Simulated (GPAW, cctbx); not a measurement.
# Convergence of structure factors with the cutoff: CdSiP₂

CdSiP₂ (space group I4̄2d, No. 122), a = 5.728 Å and c = 10.557 Å. Three structure factors of the conventional cell, by PBE in GPAW, with cutoffs from 250 eV to 750 eV on a 4 × 4 × 4 mesh. The cell and the atoms were relaxed with PBE first.

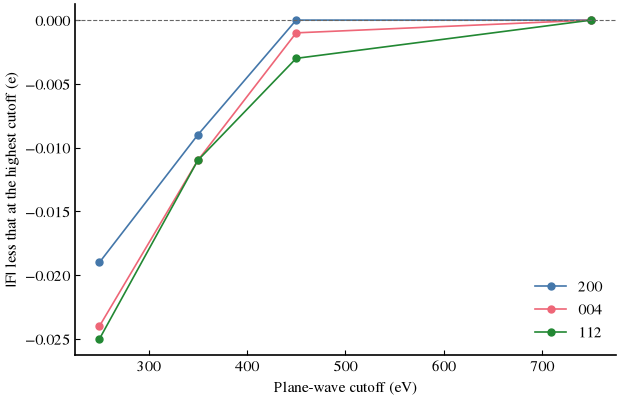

At 250 eV the worst of the three is off by 0.025 e from the last run. From 450 eV on, all three stay within 0.005 e of it. Bonding changes these structure factors by 1.04, 0.72 and 0.56 e, so even the coarsest run gives the change well.

Unless a measurement is named, the values are calculated.

Wall times of the underlying runs (CdSiP2), on shared hosts:

| program | run | level | atoms | k-mesh | cutoff | hardware | runs | wall time |
| --- | --- | --- | --- | --- | --- | --- | --- | --- |
| GPAW | SCF and density | PBE | 8 | 4×4×4 | 450 eV | 4 MPI ranks of Intel Xeon at 2.60GHz (Ice Lake) | 1 | 20 s |
| cctbx | structure factors | – | – | – | – | 1 thread of Intel Xeon at 2.60GHz (Ice Lake) | 4 | 0.27 to 0.32 s each |
| GPAW | SCF and density | PBE | 8 | 4×4×4 | 250 eV | 4 MPI ranks of Intel Xeon at 2.60GHz (Ice Lake) | 1 | 10 s |
| GPAW | SCF and density | PBE | 8 | 4×4×4 | 350 eV | 4 MPI ranks of Intel Xeon at 2.60GHz (Ice Lake) | 1 | 14 s |
| GPAW | SCF and density | PBE | 8 | 4×4×4 | 750 eV | 4 MPI ranks of Intel Xeon at 2.60GHz (Ice Lake) | 1 | 40 s |

Each time is that of one step. Some steps read the files of earlier runs, which need not all be listed here.
